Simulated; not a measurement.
# 2H-CrTe2 bilayer, AA: dipole of the cell against applied field, fitted and tested on a withheld row

System: 2H-CrTe2 bilayer, AA, 4 Te and 2 Cr in the cell. Cell as run: a = 3.467, b = 3.467, c = 29.018 Å, angles 90.0, 90.0, 120.0°, 6 atoms. From the study “2H-CrTe2 bilayer (AA) in a perpendicular field”.

Method: plane-wave DFT, r2SCAN-D4, built-in PAW; response to a field along the normal, atoms held. The program's warnings: vacuum below Fermi and xc potential rough in thin density. Semilocal functionals give gaps that are too small, and excitons are not included. The main runs have no spin polarisation; a magnetic state could lie lower and would change these results. Spin-orbit coupling is left out, which matters for the bands of elements this heavy.

Computed values, one withheld:

| applied field (V/Å) | dipole of the cell (e·Å) |
| --- | --- |
| -0.2 | -0.1427 |
| -0.1 | -0.0713 |
| 0 | 0.0000 |
| 0.1 | ? |
| 0.2 | 0.1427 |
| 0.35 | 0.2519 |

**Question.** What dipole of the cell should the row at applied field = 0.1 V/Å hold? Fit a suitable law to the other rows.

**Law.** In a weak field the induced dipole is proportional to the field, so the points should lie on a straight line whose intercept is the permanent dipole. In symbols, p = c0 + c1 F, with dipole of the cell in e·Å.

**Fit.** Least squares on 5 rows: the means are 0.05 for F and 0.03612 for the value; the sums about the means are Sxx = 0.2 and Sxy = 0.143345. So c1 = Sxy/Sxx = 0.716725 and c0 = 0.03612 − c1 × 0.05 = 2.8375e-4.

| applied field (V/Å) | computed | fit | computed − fit |
| --- | --- | --- | --- |
| -0.2 | -0.1427 | -0.14306 | 0.00036 |
| -0.1 | -0.0713 | -0.07139 | 0.00009 |
| 0 | 0.0000 | 0.00028 | -0.00028 |
| 0.2 | 0.1427 | 0.14363 | -0.00093 |
| 0.35 | 0.2519 | 0.25114 | 0.00076 |

The slope, 0.717 e Å²/V, is the response of the cell; times 14.40 eV Å it is a polarisability volume α of 10.3 Å³. Over the cell's area of 10.41 Å², 4πα/A = 12.5 Å, which in a slab model is d (1 − 1/ε).

**Prediction.** At applied field = 0.1 V/Å the law predicts 0.07196 e·Å. The computed value is 0.0713 e·Å, 0.00066 below the prediction (0.9 % of it). The row lies between fitted rows, so this is an interpolation. The miss is about equal to the rms residual of the fit, 0.00058.

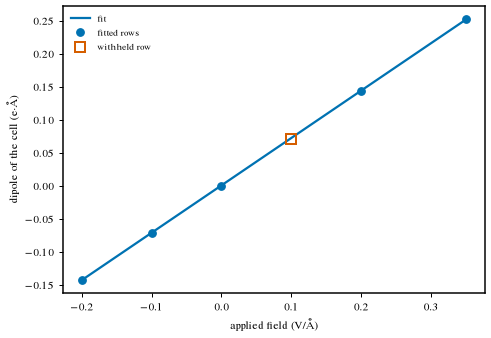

The rows, the fitted law and the withheld row.

Measured cost of this study's runs, whether or not they are used above (r2SCAN-D4, CrTe2, 6 atoms, k-mesh 18×18×1, cutoff 500 eV), all on 4 threads of Arm Neoverse V1, shared host:

| run | runs | wall time |
| --- | --- | --- |
| SCF, bands and DOS | 2 | 86 s to 1.8 min each |
| SCF and bands | 4 | 77 to 86 s each |

[Hosts, paths, dates, database ids (printed as entryN), source tags and the programs' standing remarks are cut or masked in the printed files.]

[Maps of the electrostatic potential energy from the program leave out the sawtooth potential of an applied field or a dipole correction, so their vacuum need not be flat; planar profiles and work functions include it.]
